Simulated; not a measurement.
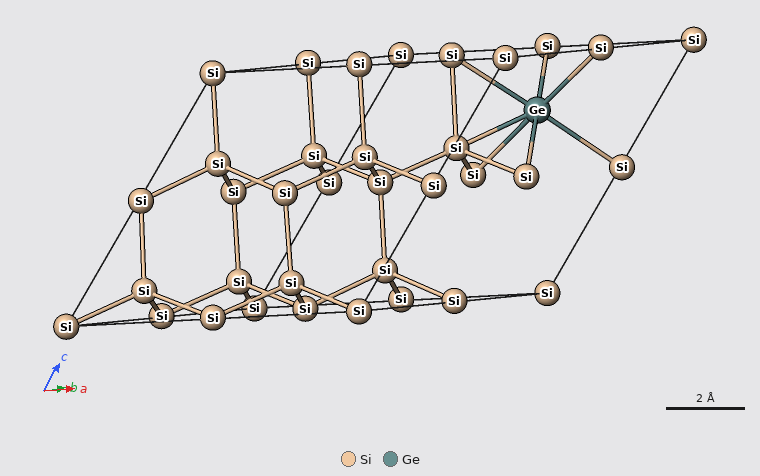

*The starting structure (ball-and-stick view of the cell of the calculation, seen at an oblique angle).*

Near neighbours in the crystal (not all of them lie inside the picture): Si has 4 Si at 2.28 to 2.34 Å; Si has 1 Ge at 2.41 to 2.78 Å and 4 Si at 2.28 to 2.41 Å; Ge has 10 Si at 2.41 to 2.78 Å.

**GeSi16: molecular dynamics (part 1 of 5)**

- system: GeSi16 (defect cell, 17 atoms in the cell)
- method: DFT PBE, scalar-relativistic, plane waves, PAW, PAW set soft_1, no spin polarisation

It belongs to a series of runs on one base structure; here: dynamics from the start.

## Input file
```yaml
accuracy: low
crystal:
  lattice:
    - [0.0, 5.43, 5.43]
    - [5.43, 0.0, 5.43]
    - [5.43, 5.43, 0.0]
  atoms:
    - { symbol: Si, position: [2.622e-05, 0.00020398, -0.00068686] }
    - { symbol: Si, position: [0.1241935, 0.12418529, 0.12441684] }
    - { symbol: Si, position: [0.0043586, 0.00428901, 0.49545328] }
    - { symbol: Si, position: [0.12479027, 0.12472244, 0.62583398] }
    - { symbol: Si, position: [0.00463769, 0.49524263, 0.00477079] }
    - { symbol: Si, position: [0.12427846, 0.62691028, 0.12455558] }
    - { symbol: Si, position: [0.00429223, 0.49597122, 0.49563171] }
    - { symbol: Si, position: [0.13629564, 0.62141859, 0.62083854] }
    - { symbol: Si, position: [0.49524399, 0.00456405, 0.00476946] }
    - { symbol: Si, position: [0.62670139, 0.12432279, 0.12466771] }
    - { symbol: Si, position: [0.4960423, 0.00415004, 0.49577545] }
    - { symbol: Si, position: [0.62159134, 0.1356294, 0.62115584] }
    - { symbol: Si, position: [0.49535891, 0.49543123, 0.00476842] }
    - { symbol: Si, position: [0.62009992, 0.62024499, 0.13925256] }
    - { symbol: Si, position: [0.49980967, 0.49913106, 0.50286227] }
    - { symbol: Si, position: [0.62186574, 0.62186944, 0.62155732] }
    - { symbol: Ge, position: [0.74958221, 0.74852137, 0.754786] }
basis:
  ecutwfc: 420.0
kpoints:
  mp_grid: { grid: [2, 2, 2] }
hamiltonian:
  xc: pbe
  pseudopotentials: { kind: paw, paw: { folder: soft_1 } }
scf:
  occupations: { method: fermi_dirac, width: 0.05 }
  lower_state_search: "off"
md:
  timestep: 2
  n_steps: 130
  ensemble: nve
  temperature: 3000.0
  initial_velocities: maxwell_boltzmann
  seed: 35171
```

Hardware: 1 thread of Intel Xeon @ 2.50GHz (Skylake/Cascade Lake), 64 GiB of memory available, shared host.

Run as:
```bash
dft run input.yaml --threads 1 --pin off --max-ram 3072MiB --backend cpu --events-out ev --progress --plain --runs-dir out
```

## The program's output
```
Warning: md: disabling space-group detection — thermal motion breaks the input geometry's symmetry, so no spatial operation reduces the k-mesh or symmetrises the density; time reversal is kept, so that k and −k are solved as one point where they differ and the mesh holds both, and exact exchange and, on two spinor components, a DFT+U term hold to it where the run has them: on two components no moment then forms, and a state that bears one, which a typed moment (crystal.atoms[].spin; refused beside efield: under a hybrid functional) reaches, can lie lower, under hf by electronvolts; crystal.symmetry.detect: false (a key that needs symmetry detection or time reversal refuses this as the deck is read) with time_reversal: false beside it drops time reversal too
Engine: dft, x86_64-unknown-linux-gnu
Pseudopotentials: kind: paw
Pseudopotential: Si, paw, valence charge 4, recommended cutoff 420 eV (normal), [file]
Pseudopotential: Ge, paw, valence charge 14, recommended cutoff 420 eV (normal), [file]
Functional definition: PBE
  parameter kappa = 0.804
  parameter beta = 0.06672455060314922
  exchange = pbe_x(kappa = kappa, mu = beta*pi^2/3)
  correlation = pbe_c(beta = beta)
Crystal: 17 atoms, lattice volume = 320.206 Å³
Basis set: ecut = 420 eV, 6231 PW (Γ), exchange–correlation on 108×108×108 points (8 copies of the dense FFT grid, shifted against one another)
Bands: 56, of which v1, the nominal top of the filled ones, is band 39 counted from 1 (38 counted from 0)
Symmetry: 1 space group operations
k-points: 8
Non-local potential: Si, projectors of the file, l = 0: 2, l = 1: 2, l = 2: 1
Non-local potential: Ge, projectors of the file, l = 0: 2, l = 1: 2, l = 2: 3, l = 3: 1
PAW form: soft (Blöchl's): semilocal exchange-correlation on the pseudo side does not see the compensation charge
PAW one-centre angular grid: Si, 110 points (default); XC on 64 Gauss nodes
PAW one-centre angular grid: Ge, 590 points (default); XC on 64 Gauss nodes
Initial density: superposition of atomic densities (chi_scale 0.1, normalization cell, long waves kept (reshape's long-wave potential 0.02 eV rms))
Initial wavefunctions: pseudopotential atomic-orbital guess
Functional: x = pbe(κ = 0.804, μ = 0.2195149727645171), c = pbe(β = 0.06672455060314922)
SCF iter   1: F=—  HF=-14464.966326 eV  |F-HF|=—  |Δ(HF+E_count)|=         —  Δρ=4.58e-2  dr2=6.31e0  ethr=3.10e-3  ⟨swp⟩=9.0  Hψ=2469  notcnv=0  defer=17
preconditioner: auto → Resta (q_TF=auto, 2.156 Å⁻¹)  ε∞=5.4  [insulator: Δε(μ)=0.267 eV  Ē_g=8.164 eV  σ=0.050 eV  W_gap=0.74  n_scr=58 (ndim 8)  ℏωp=17.1 eV  f_vac=0.000  D(μ)=4.28/eV (n_scr^D=14)  ε∞_Penn≈5.4]
SCF iter   2: F=—  HF=-14463.868789 eV  |F-HF|=—  |Δ(HF+E_count)|=    1.10e0  Δρ=2.65e-2  dr2=2.17e0  ethr=3.10e-3  ⟨swp⟩=2.8  Hψ=624  notcnv=0  defer=34
SCF iter   3: F=—  HF=-14463.366630 eV  |F-HF|=—  |Δ(HF+E_count)|=   5.02e-1  Δρ=2.78e-3  dr2=4.38e-2  ethr=2.78e-3  ⟨swp⟩=3.4  Hψ=826  notcnv=0  defer=34
SCF iter   4: F=—  HF=-14463.358945 eV  |F-HF|=—  |Δ(HF+E_count)|=   7.68e-3  Δρ=1.67e-3  dr2=9.94e-3  ethr=5.62e-5  ⟨swp⟩=2.9  Hψ=884  notcnv=0  defer=34
SCF iter   5: F=—  HF=-14463.365349 eV  |F-HF|=—  |Δ(HF+E_count)|=   6.40e-3  Δρ=5.42e-4  dr2=1.30e-3  ethr=1.27e-5  ⟨swp⟩=2.1  Hψ=755  notcnv=0  defer=32
SCF iter   6: F=—  HF=-14463.366520 eV  |F-HF|=—  |Δ(HF+E_count)|=   1.17e-3  Δρ=9.98e-5  dr2=4.19e-5  ethr=1.66e-6  ⟨swp⟩=2.0  Hψ=731  notcnv=0  defer=32
SCF iter   7: F=—  HF=-14463.366584 eV  |F-HF|=—  |Δ(HF+E_count)|=   6.41e-5  Δρ=2.52e-5  dr2=1.84e-6  ethr=5.38e-8  ⟨swp⟩=2.0  Hψ=731  notcnv=0  defer=32
SCF iter   8: F=—  HF=-14463.366555 eV  |F-HF|=—  |Δ(HF+E_count)|=   2.94e-5  Δρ=4.23e-6  dr2=9.67e-8  ethr=2.36e-9  ⟨swp⟩=2.0  Hψ=741  notcnv=0  defer=32
SCF iter   9: F=-14463.366555 eV  HF=-14463.366555 eV  |F-HF|=2.46e-9  |Δ(HF+E_count)|=   9.30e-8  Δρ=1.41e-6  dr2=1.05e-8  ethr=2.18e-11  ⟨swp⟩=5.0  Hψ=1525  notcnv=0
SCF 1 converged in 9 iterations: F = -14463.366555 eV  dr2 = 1.05e-8
  greatest PAW one-centre occupation: 0.998 electrons in one spin orbital (limit 2), on the Ge atom at site 16 (counted from 0), in its partial waves of l = 2
md step     0: t =     0.00 fs  T =  3000.0 K  F+E_penalty+E_count = -14463.36655501 eV  E_kin = 6.204480 eV  conserved = -14457.16207506 eV  (9 SCF iters)
Initial density: handed on by an earlier stage of this run
Initial wavefunctions: those handed on with the density
iter 1 solved again at ethr=5.63e-5 eV; its pass at ethr=3.10e-3 eV (dr2=4.39e-2 eV) is discarded
SCF iter   1: F=—  HF=-14463.232933 eV  |F-HF|=—  |Δ(HF+E_count)|=         —  Δρ=3.02e-3  dr2=4.64e-2  ethr=5.63e-5  ⟨swp⟩=5.9  Hψ=2478  notcnv=0  defer=3
preconditioner: auto → Resta (q_TF=auto, 2.156 Å⁻¹)  ε∞=5.5  [insulator: Δε(μ)=0.253 eV  Ē_g=8.035 eV  σ=0.050 eV  W_gap=0.76  n_scr=58 (ndim 8)  ℏωp=17.1 eV  f_vac=0.000  D(μ)=4.37/eV (n_scr^D=14)  ε∞_Penn≈5.5]
SCF iter   2: F=—  HF=-14463.223237 eV  |F-HF|=—  |Δ(HF+E_count)|=   9.70e-3  Δρ=1.54e-3  dr2=8.27e-3  ethr=5.63e-5  ⟨swp⟩=2.5  Hψ=554  notcnv=0  defer=1
SCF iter   3: F=—  HF=-14463.221611 eV  |F-HF|=—  |Δ(HF+E_count)|=   1.63e-3  Δρ=2.70e-4  dr2=1.73e-4  ethr=1.06e-5  ⟨swp⟩=2.4  Hψ=662  notcnv=0
SCF iter   4: F=—  HF=-14463.221639 eV  |F-HF|=—  |Δ(HF+E_count)|=   2.79e-5  Δρ=8.64e-5  dr2=2.36e-5  ethr=2.22e-7  ⟨swp⟩=2.0  Hψ=757  notcnv=0
SCF iter   5: F=—  HF=-14463.221582 eV  |F-HF|=—  |Δ(HF+E_count)|=   5.71e-5  Δρ=2.93e-5  dr2=2.56e-6  ethr=3.02e-8  ⟨swp⟩=2.0  Hψ=757  notcnv=0
SCF iter   6: F=—  HF=-14463.221552 eV  |F-HF|=—  |Δ(HF+E_count)|=   2.99e-5  Δρ=7.09e-6  dr2=2.04e-7  ethr=3.29e-9  ⟨swp⟩=2.0  Hψ=760  notcnv=0
SCF iter   7: F=-14463.221552 eV  HF=-14463.221552 eV  |F-HF|=8.40e-9  |Δ(HF+E_count)|=   1.35e-7  Δρ=1.76e-6  dr2=1.41e-8  ethr=2.18e-11  ⟨swp⟩=3.2  Hψ=1757  notcnv=0
SCF 2 converged in 7 iterations: F = -14463.221552 eV  dr2 = 1.41e-8
md step     1: t =     2.00 fs  T =  2931.2 K  F+E_penalty+E_count = -14463.22155192 eV  E_kin = 6.062137 eV  conserved = -14457.15941499 eV  (7 SCF iters)
[... from here on the SCF iterations and repeated set-up lines of each step are left out, up to the last step ...]
md step     2: t =     4.00 fs  T =  2738.6 K  F+E_penalty+E_count = -14462.81942235 eV  E_kin = 5.663905 eV  conserved = -14457.15551760 eV  (8 SCF iters)
md step     3: t =     6.00 fs  T =  2450.1 K  F+E_penalty+E_count = -14462.21790622 eV  E_kin = 5.067293 eV  conserved = -14457.15061323 eV  (8 SCF iters)
md step     4: t =     8.00 fs  T =  2101.3 K  F+E_penalty+E_count = -14461.49120750 eV  E_kin = 4.345914 eV  conserved = -14457.14529348 eV  (8 SCF iters)
md step     5: t =    10.00 fs  T =  1731.6 K  F+E_penalty+E_count = -14460.72144202 eV  E_kin = 3.581309 eV  conserved = -14457.14013300 eV  (6 SCF iters)
md step     6: t =    12.00 fs  T =  1380.5 K  F+E_penalty+E_count = -14459.99047184 eV  E_kin = 2.855175 eV  conserved = -14457.13529652 eV  (6 SCF iters)
md step     7: t =    14.00 fs  T =  1084.6 K  F+E_penalty+E_count = -14459.37454360 eV  E_kin = 2.243149 eV  conserved = -14457.13139483 eV  (6 SCF iters)
md step     8: t =    16.00 fs  T =   873.0 K  F+E_penalty+E_count = -14458.93464275 eV  E_kin = 1.805481 eV  conserved = -14457.12916197 eV  (5 SCF iters)
md step     9: t =    18.00 fs  T =   762.3 K  F+E_penalty+E_count = -14458.70556186 eV  E_kin = 1.576576 eV  conserved = -14457.12898578 eV  (5 SCF iters)
md step    10: t =    20.00 fs  T =   753.9 K  F+E_penalty+E_count = -14458.69000381 eV  E_kin = 1.559263 eV  conserved = -14457.13074096 eV  (8 SCF iters)
md step    11: t =    22.00 fs  T =   834.8 K  F+E_penalty+E_count = -14458.86038347 eV  E_kin = 1.726541 eV  conserved = -14457.13384249 eV  (4 SCF iters)
md step    12: t =    24.00 fs  T =   981.6 K  F+E_penalty+E_count = -14459.16755556 eV  E_kin = 2.030066 eV  conserved = -14457.13748968 eV  (4 SCF iters)
md step    13: t =    26.00 fs  T =  1166.2 K  F+E_penalty+E_count = -14459.55293528 eV  E_kin = 2.411974 eV  conserved = -14457.14096167 eV  (5 SCF iters)
md step    14: t =    28.00 fs  T =  1361.6 K  F+E_penalty+E_count = -14459.95977498 eV  E_kin = 2.816016 eV  conserved = -14457.14375853 eV  (4 SCF iters)
md step    15: t =    30.00 fs  T =  1545.1 K  F+E_penalty+E_count = -14460.34120246 eV  E_kin = 3.195577 eV  conserved = -14457.14562523 eV  (5 SCF iters)
md step    16: t =    32.00 fs  T =  1700.9 K  F+E_penalty+E_count = -14460.66437249 eV  E_kin = 3.517799 eV  conserved = -14457.14657377 eV  (4 SCF iters)
md step    17: t =    34.00 fs  T =  1819.9 K  F+E_penalty+E_count = -14460.91069932 eV  E_kin = 3.763903 eV  conserved = -14457.14679588 eV  (4 SCF iters)
md step    18: t =    36.00 fs  T =  1898.7 K  F+E_penalty+E_count = -14461.07332423 eV  E_kin = 3.926776 eV  conserved = -14457.14654866 eV  (5 SCF iters)
md step    19: t =    38.00 fs  T =  1937.6 K  F+E_penalty+E_count = -14461.15332005 eV  E_kin = 4.007174 eV  conserved = -14457.14614585 eV  (5 SCF iters)
md step    20: t =    40.00 fs  T =  1938.6 K  F+E_penalty+E_count = -14461.15518972 eV  E_kin = 4.009276 eV  conserved = -14457.14591407 eV  (8 SCF iters)
md step    21: t =    42.00 fs  T =  1903.6 K  F+E_penalty+E_count = -14461.08278193 eV  E_kin = 3.936869 eV  conserved = -14457.14591252 eV  (5 SCF iters)
md step    22: t =    44.00 fs  T =  1833.8 K  F+E_penalty+E_count = -14460.93853506 eV  E_kin = 3.792639 eV  conserved = -14457.14589599 eV  (5 SCF iters)
md step    23: t =    46.00 fs  T =  1731.5 K  F+E_penalty+E_count = -14460.72650534 eV  E_kin = 3.580972 eV  conserved = -14457.14553330 eV  (5 SCF iters)
md step    24: t =    48.00 fs  T =  1601.4 K  F+E_penalty+E_count = -14460.45667913 eV  E_kin = 3.312052 eV  conserved = -14457.14462757 eV  (5 SCF iters)
md step    25: t =    50.00 fs  T =  1452.8 K  F+E_penalty+E_count = -14460.14785687 eV  E_kin = 3.004720 eV  conserved = -14457.14313651 eV  (6 SCF iters)
md step    26: t =    52.00 fs  T =  1299.6 K  F+E_penalty+E_count = -14459.82875540 eV  E_kin = 2.687753 eV  conserved = -14457.14100200 eV  (6 SCF iters)
md step    27: t =    54.00 fs  T =  1159.9 K  F+E_penalty+E_count = -14459.53749462 eV  E_kin = 2.398885 eV  conserved = -14457.13860965 eV  (6 SCF iters)
md step    28: t =    56.00 fs  T =  1052.9 K  F+E_penalty+E_count = -14459.31452535 eV  E_kin = 2.177636 eV  conserved = -14457.13688944 eV  (5 SCF iters)
md step    29: t =    58.00 fs  T =   992.3 K  F+E_penalty+E_count = -14459.18887181 eV  E_kin = 2.052311 eV  conserved = -14457.13656130 eV  (4 SCF iters)
md step    30: t =    60.00 fs  T =   981.6 K  F+E_penalty+E_count = -14459.16769593 eV  E_kin = 2.030206 eV  conserved = -14457.13748988 eV  (7 SCF iters)
md step    31: t =    62.00 fs  T =  1014.9 K  F+E_penalty+E_count = -14459.23794439 eV  E_kin = 2.099053 eV  conserved = -14457.13889155 eV  (6 SCF iters)
md step    32: t =    64.00 fs  T =  1081.7 K  F+E_penalty+E_count = -14459.37734619 eV  E_kin = 2.237224 eV  conserved = -14457.14012186 eV  (5 SCF iters)
md step    33: t =    66.00 fs  T =  1171.4 K  F+E_penalty+E_count = -14459.56381158 eV  E_kin = 2.422625 eV  conserved = -14457.14118614 eV  (4 SCF iters)
md step    34: t =    68.00 fs  T =  1273.4 K  F+E_penalty+E_count = -14459.77611694 eV  E_kin = 2.633648 eV  conserved = -14457.14246875 eV  (5 SCF iters)
md step    35: t =    70.00 fs  T =  1375.8 K  F+E_penalty+E_count = -14459.98942947 eV  E_kin = 2.845331 eV  conserved = -14457.14409862 eV  (4 SCF iters)
md step    36: t =    72.00 fs  T =  1464.3 K  F+E_penalty+E_count = -14460.17404582 eV  E_kin = 3.028307 eV  conserved = -14457.14573850 eV  (4 SCF iters)
md step    37: t =    74.00 fs  T =  1524.8 K  F+E_penalty+E_count = -14460.30037556 eV  E_kin = 3.153485 eV  conserved = -14457.14689043 eV  (4 SCF iters)
md step    38: t =    76.00 fs  T =  1546.8 K  F+E_penalty+E_count = -14460.34627715 eV  E_kin = 3.199022 eV  conserved = -14457.14725559 eV  (4 SCF iters)
md step    39: t =    78.00 fs  T =  1525.5 K  F+E_penalty+E_count = -14460.30178165 eV  E_kin = 3.154951 eV  conserved = -14457.14683035 eV  (4 SCF iters)
md step    40: t =    80.00 fs  T =  1462.1 K  F+E_penalty+E_count = -14460.16961918 eV  E_kin = 3.023839 eV  conserved = -14457.14578033 eV  (8 SCF iters)
md step    41: t =    82.00 fs  T =  1362.9 K  F+E_penalty+E_count = -14459.96307020 eV  E_kin = 2.818781 eV  conserved = -14457.14428878 eV  (4 SCF iters)
md step    42: t =    84.00 fs  T =  1238.1 K  F+E_penalty+E_count = -14459.70318579 eV  E_kin = 2.560679 eV  conserved = -14457.14250709 eV  (4 SCF iters)
md step    43: t =    86.00 fs  T =  1100.3 K  F+E_penalty+E_count = -14459.41624429 eV  E_kin = 2.275667 eV  conserved = -14457.14057761 eV  (4 SCF iters)
md step    44: t =    88.00 fs  T =   963.5 K  F+E_penalty+E_count = -14459.13125053 eV  E_kin = 1.992580 eV  conserved = -14457.13867045 eV  (4 SCF iters)
md step    45: t =    90.00 fs  T =   841.3 K  F+E_penalty+E_count = -14458.87701719 eV  E_kin = 1.740016 eV  conserved = -14457.13700157 eV  (4 SCF iters)
md step    46: t =    92.00 fs  T =   746.0 K  F+E_penalty+E_count = -14458.67867734 eV  E_kin = 1.542872 eV  conserved = -14457.13580491 eV  (4 SCF iters)
md step    47: t =    94.00 fs  T =   686.0 K  F+E_penalty+E_count = -14458.55410312 eV  E_kin = 1.418846 eV  conserved = -14457.13525711 eV  (4 SCF iters)
md step    48: t =    96.00 fs  T =   665.3 K  F+E_penalty+E_count = -14458.51126761 eV  E_kin = 1.375865 eV  conserved = -14457.13540259 eV  (4 SCF iters)
md step    49: t =    98.00 fs  T =   682.4 K  F+E_penalty+E_count = -14458.54754644 eV  E_kin = 1.411409 eV  conserved = -14457.13613762 eV  (4 SCF iters)
md step    50: t =   100.00 fs  T =   732.0 K  F+E_penalty+E_count = -14458.65121430 eV  E_kin = 1.513962 eV  conserved = -14457.13725240 eV  (7 SCF iters)
md step    51: t =   102.00 fs  T =   805.6 K  F+E_penalty+E_count = -14458.80453914 eV  E_kin = 1.666031 eV  conserved = -14457.13850767 eV  (4 SCF iters)
md step    52: t =   104.00 fs  T =   893.4 K  F+E_penalty+E_count = -14458.98740276 eV  E_kin = 1.847697 eV  conserved = -14457.13970615 eV  (3 SCF iters)
md step    53: t =   106.00 fs  T =   986.2 K  F+E_penalty+E_count = -14459.18036248 eV  E_kin = 2.039625 eV  conserved = -14457.14073767 eV  (4 SCF iters)
md step    54: t =   108.00 fs  T =  1075.8 K  F+E_penalty+E_count = -14459.36641712 eV  E_kin = 2.224823 eV  conserved = -14457.14159373 eV  (4 SCF iters)
md step    55: t =   110.00 fs  T =  1155.1 K  F+E_penalty+E_count = -14459.53130520 eV  E_kin = 2.388963 eV  conserved = -14457.14234186 eV  (4 SCF iters)
md step    56: t =   112.00 fs  T =  1218.3 K  F+E_penalty+E_count = -14459.66275159 eV  E_kin = 2.519688 eV  conserved = -14457.14306325 eV  (4 SCF iters)
md step    57: t =   114.00 fs  T =  1260.0 K  F+E_penalty+E_count = -14459.74959045 eV  E_kin = 2.605829 eV  conserved = -14457.14376131 eV  (4 SCF iters)
md step    58: t =   116.00 fs  T =  1275.4 K  F+E_penalty+E_count = -14459.78200839 eV  E_kin = 2.637717 eV  conserved = -14457.14429117 eV  (5 SCF iters)
md step    59: t =   118.00 fs  T =  1261.7 K  F+E_penalty+E_count = -14459.75375229 eV  E_kin = 2.609368 eV  conserved = -14457.14438411 eV  (4 SCF iters)
md step    60: t =   120.00 fs  T =  1219.5 K  F+E_penalty+E_count = -14459.66591335 eV  E_kin = 2.522159 eV  conserved = -14457.14375458 eV  (8 SCF iters)
md step    61: t =   122.00 fs  T =  1154.9 K  F+E_penalty+E_count = -14459.53078791 eV  E_kin = 2.388536 eV  conserved = -14457.14225183 eV  (4 SCF iters)
md step    62: t =   124.00 fs  T =  1079.9 K  F+E_penalty+E_count = -14459.37354013 eV  E_kin = 2.233487 eV  conserved = -14457.14005316 eV  (4 SCF iters)
md step    63: t =   126.00 fs  T =  1011.2 K  F+E_penalty+E_count = -14459.22902366 eV  E_kin = 2.091269 eV  conserved = -14457.13775465 eV  (4 SCF iters)
md step    64: t =   128.00 fs  T =   965.4 K  F+E_penalty+E_count = -14459.13270308 eV  E_kin = 1.996520 eV  conserved = -14457.13618278 eV  (4 SCF iters)
md step    65: t =   130.00 fs  T =   953.7 K  F+E_penalty+E_count = -14459.10844423 eV  E_kin = 1.972459 eV  conserved = -14457.13598488 eV  (4 SCF iters)
md step    66: t =   132.00 fs  T =   977.7 K  F+E_penalty+E_count = -14459.15916484 eV  E_kin = 2.021945 eV  conserved = -14457.13722003 eV  (4 SCF iters)
md step    67: t =   134.00 fs  T =  1028.3 K  F+E_penalty+E_count = -14459.26608023 eV  E_kin = 2.126777 eV  conserved = -14457.13930290 eV  (5 SCF iters)
md step    68: t =   136.00 fs  T =  1090.8 K  F+E_penalty+E_count = -14459.39728950 eV  E_kin = 2.255923 eV  conserved = -14457.14136682 eV  (4 SCF iters)
md step    69: t =   138.00 fs  T =  1149.8 K  F+E_penalty+E_count = -14459.52059476 eV  E_kin = 2.377881 eV  conserved = -14457.14271334 eV  (4 SCF iters)
md step    70: t =   140.00 fs  T =  1194.8 K  F+E_penalty+E_count = -14459.61400872 eV  E_kin = 2.470936 eV  conserved = -14457.14307242 eV  (7 SCF iters)
```

Time and hardware: the PBE dynamics run behind this (17 atoms in its input) needed 11 min of wall time on one thread of Intel Xeon Platinum 8259CL (Skylake/Cascade Lake). The machine was shared, so the time is rough. The program was a development build.
